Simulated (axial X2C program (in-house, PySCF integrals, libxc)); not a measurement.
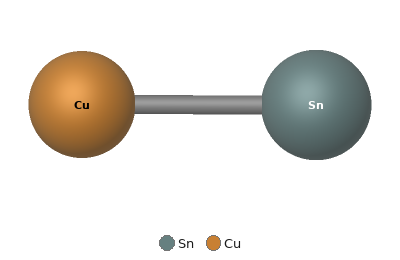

The molecule at the reference distance of 2.467 Å.

## Run report: SnCu, relativistic diatomic calculation

SnCu, single determinant with Ω = 1/2. Computed at this level: HF, two-component X2C with atomic mean-field Coulomb and Gaunt terms, Sn dyall-cv3z, Cu dyall-cv3z (cores contracted) (axial X2C program (in-house, PySCF integrals, libxc)).

**Input file**
```
{"zs": [50, 29], "q": 0, "bas": ["dyall-cv3z", "dyall-cv3z"], "levels": ["PBE0", "HF", "PBE50"], "cc": true, "r0": 2.52, "thr": -1.0, "nmax": 90, "npts": 10, "nst": 2, "ntry": 6}
```

The line is the task of a batch: nuclear charges, charge, bases, the levels to run, a first guess of the distance and further settings. This report covers HF with spin-orbit coupling. The log is that of the reference distance 2.467 Å.

Hardware: 1 thread of Arm Neoverse V2, 112 GiB of memory available, shared host.

Launched within a batch (the task file carries these settings):
```bash
python <driver script> task.json out
```

**The program's output**
```
two-component X2C + atomic mean field  HF
basis functions 234  fitting functions 1235  grid points 5807
iter        total energy     max residual
   1      -7823.906964788     1.90e-01
   2      -7823.950466708     3.80e-02
   3      -7823.946291528     5.84e-02
   4      -7823.959034417     3.17e-03
   5      -7823.959508408     2.22e-03
   6      -7823.959688052     7.43e-04
   7      -7823.959747384     5.35e-04
   8      -7823.959783502     4.57e-04
   9      -7823.959805844     3.81e-04
  10      -7823.959836513     2.30e-04
  11      -7823.959851641     8.07e-05
  12      -7823.959854065     4.94e-05
  13      -7823.959854559     2.66e-05
  14      -7823.959854689     1.93e-05
  15      -7823.959854764     1.81e-05
  16      -7823.959854835     1.49e-05
  17      -7823.959854880     1.19e-05
  18      -7823.959854909     6.23e-06
  19      -7823.959854918     2.43e-06
  20      -7823.959854919     9.17e-07
converged
one-electron -11412.55150970  Coulomb 3512.05076265  exact exchange -230.45955678  xc functional 0.00000000  nuclear repulsion 311.02835664  atomic mean-field constant -4.02790774
correlated 15  virtual 309  natural virtual 90  E(MP2) -0.613408739  MP2 remainder -0.062200642
iter   CCSD correlation   residual
   1     -0.456473970   2.79e-01
   2     -0.490744828   1.84e-01
   3     -0.497061557   5.44e-02
   4     -0.497290280   3.07e-02
   5     -0.497401776   1.47e-02
   6     -0.497918930   9.48e-03
   7     -0.498044394   4.87e-03
   8     -0.497921814   2.56e-03
   9     -0.498051477   1.50e-03
  10     -0.498019731   9.58e-04
  11     -0.498026038   6.66e-04
  12     -0.498039721   4.49e-04
  13     -0.498035743   2.99e-04
  14     -0.498032953   1.72e-04
  15     -0.498033546   9.99e-05
  16     -0.498033340   5.71e-05
  17     -0.498032773   3.45e-05
  18     -0.498032903   2.18e-05
  19     -0.498032663   1.39e-05
  20     -0.498032771   8.55e-06
  21     -0.498032790   5.33e-06
(T) -0.023687050714842686  T1 0.0510  D1 0.1320  max T2 0.095
```

**The points of the curve**

```csv
R (Å),E (hartree),"dipole (D; origin at the first atom, positive when the second is positive)",highest filled (eV),lowest empty (eV)
2.146,−7823.926582,2.80,−6.64,−0.28
2.245,−7823.942732,2.83,−6.59,−0.24
2.319,−7823.950818,2.82,−6.55,−0.22
2.393,−7823.956329,2.79,−6.51,−0.20
2.467,−7823.959855,2.72,−6.46,−0.18
2.553,−7823.962066,2.59,−6.39,−0.18
2.640,−7823.962783,2.34,−6.32,−0.18
2.751,−7823.962283,1.84,−6.24,−0.22
2.886,−7823.960560,1.12,−6.20,−0.30
3.084,−7823.957411,0.30,−6.20,−0.39
```

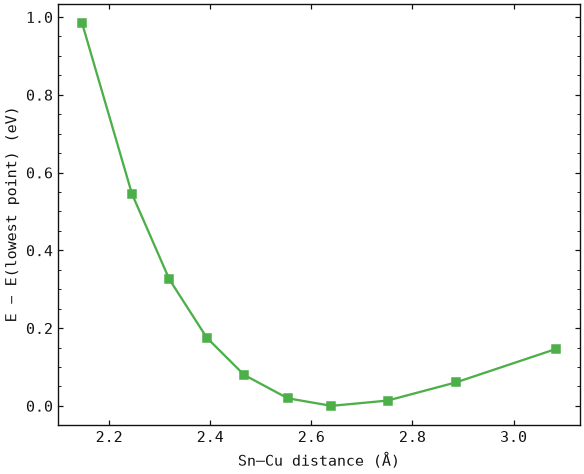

Energy at 10 bond lengths, for one set of occupations held fixed; the line joins the points. A polynomial of degree 6 through 9 points gives rₑ = 2.652 Å, ωₑ = 149.7 cm⁻¹, ωₑxₑ = 1.7 cm⁻¹ and Bₑ = 0.05807 cm⁻¹. The minimum lies 0.50 eV below Sn + Cu, each computed as one determinant at the same level.

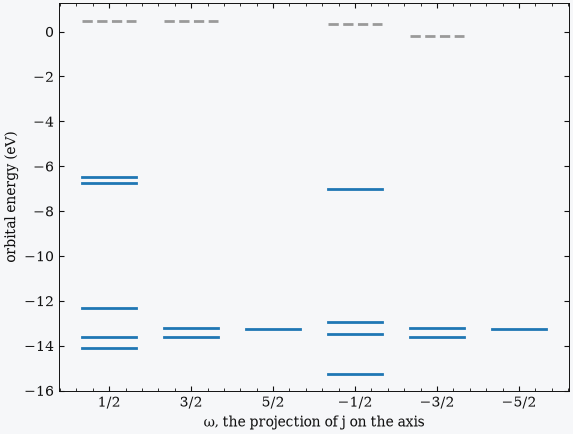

Orbital energies near the frontier at 2.47 Å, filled (solid) and empty (dashed). The highest filled spinor (1/2; 62 % Sn p, 28 % Cu s) lies at −6.46 eV, the lowest empty one (−3/2; 73 % Sn p, 25 % Cu p) at −0.18 eV.

**Key numbers**

```tsv
quantity	value
outcome	converged
bond length rₑ	2.652 Å
ωₑ	149.7 cm⁻¹
energy at the minimum	−7823.96279 hartree
depth below the fragments	0.50 eV
wall time	13 s
peak memory	1 GiB
```

**Notes**

Hartree–Fock lacks correlation, so it usually binds too weakly.
